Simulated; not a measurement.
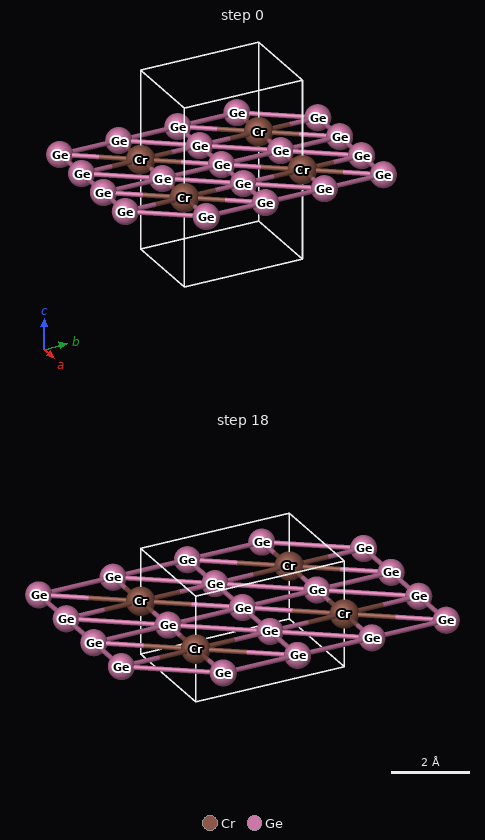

The structure of crystalline CrGe$_{3}$ (a generated structure, set up in P6/mmm) (coarse preliminary run) before (top) and after (bottom) a relaxation, at one scale.

A ball-and-stick model of the cell of the calculation, seen slightly off an axis.

Method: DFT PBE, scalar-relativistic, plane waves, PAW.

The input:
```yaml
crystal:
  lattice:
    - [4.33894964, 0.0, 0.0]
    - [-2.16947482, 3.75764062, 0.0]
    - [0.0, 0.0, 4.7690384]
  atoms:
    - { symbol: Cr, position: [0.0, 0.0, 0.5], spin: 3.0 }
    - { symbol: Ge, position: [0.5, 0.0, 0.5] }
    - { symbol: Ge, position: [0.0, 0.5, 0.5] }
    - { symbol: Ge, position: [0.5, 0.5, 0.5] }
basis:
  ecutwfc: 420
kpoints:
  mp_grid: { grid: [6, 6, 4] }
hamiltonian:
  xc: pbe
scf:
  occupations: { method: gaussian, width: 0.1 }
  lower_state_search: "off"
output:
  forces: true
  stress: true
  eigenvalues: true
  populations: true
magnetization:
  spin_polarized: true
relax:
  adjacent_minimum: "off"
  f_tol: 0.04
  max_steps: 70
  cell: { stress_tol: 0.4 }
```

Launched with:
```bash
dft run input.yaml --threads 1 --pin off --max-ram 2560MiB --backend cpu --events-out ev --progress --plain --runs-dir out
```

**Summarise the run.**

No atom moves by more than 0.005 Å relative to the cell. Cell: a = b 4.339 → 5.463 Å (+25.9 %), c 4.769 → 2.816 Å (−40.9 %). Volume −6.4 %. Among the contacts that change: Ge2–Ge2 4.769 → 2.816 Å, Cr1–Cr1 4.769 → 2.816 Å, Cr1–Ge2 2.169 → 2.731 Å, Ge2–Ge3 2.169 → 2.731 Å. The space group stays P6/mmm (No. 191). After 15 accepted moves (18 points after the start) the energy has fallen by 1871 meV per atom. All forces vanish by symmetry, so only the cell relaxes. Pressure: 64.50 GPa at the start and 0.06 GPa at the end. The line search rejected the trial step at point 11 of the run, counted from 0. At 2 points the geometry stayed and the basis and grid were re-selected for the new cell (energy shift of 66.8 meV per atom at most each time). Cost: 5.2 min on 1 thread of Intel(R) Xeon(R) Processor @ 2.50GHz (Skylake/Cascade Lake) (shared host), peak memory 0.45 GiB.
